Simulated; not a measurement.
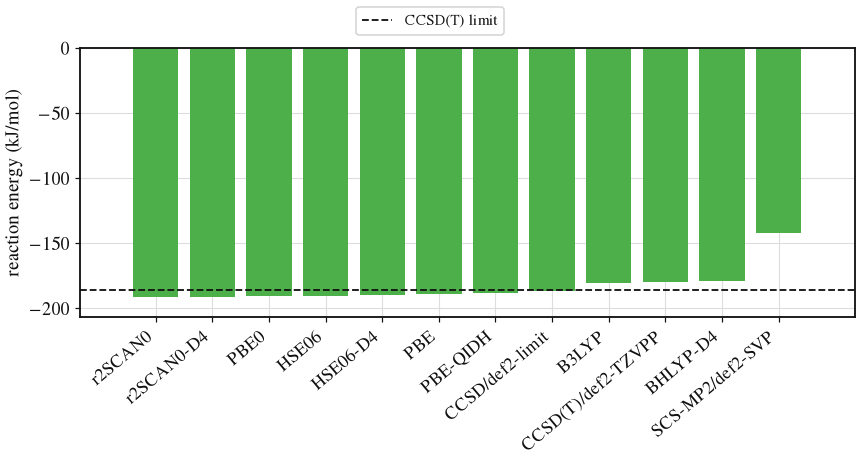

Electronic reaction energy of Si₂N₂H₈ (NN([SiH3])[SiH3]) → Si₂N₂H₈ (N[SiH](N)[SiH3]) (SMILES in brackets) at several levels (functionals in def2-TZVPP unless a basis is named), isolated molecules at PBE0-D4 triple-zeta geometries, minima by their frequencies, no zero-point or thermal terms. The line is frozen-core CCSD(T) at the basis limit (MP2 extrapolated from triple and quadruple zeta, plus CCSD(T) less MP2 in a smaller set). PBE-QIDH holds a correlation term that converges slowly with the basis, so part of the distance to the limit is basis error. No dispersion term is added to r2SCAN0, PBE0, HSE06, PBE, PBE-QIDH and B3LYP. The distance of CCSD(T)/def2-TZVPP and SCS-MP2/def2-SVP to the limit includes basis error. The limit lies 6.4 kJ/mol from CCSD(T)/def2-TZVPP, so the line itself is uncertain by a part of that.

What do zero-point energy and temperature add?

Zero-point change 6.2 kJ/mol; at 298.15 K and 1 bar the CCSD(T) limit plus thermal terms gives an enthalpy of reaction of −177.7 and a free energy of −182.2 kJ/mol (harmonic PBE0-D4 modes, ideal gas).

Give the values.

```
             level  kJ/mol  less CCSD(T) limit
           r2SCAN0  −191.6                −5.2
        r2SCAN0-D4  −191.4                −5.0
              PBE0  −190.9                −4.5
             HSE06  −190.8                −4.4
          HSE06-D4  −190.0                −3.6
               PBE  −189.4                −3.0
          PBE-QIDH  −188.5                −2.1
   CCSD/def2-limit  −186.7                −0.3
             B3LYP  −180.5                 5.9
CCSD(T)/def2-TZVPP  −180.0                 6.4
          BHLYP-D4  −179.1                 7.2
  SCS-MP2/def2-SVP  −142.5                43.9
     CCSD(T) limit  −186.4                 0.0
```
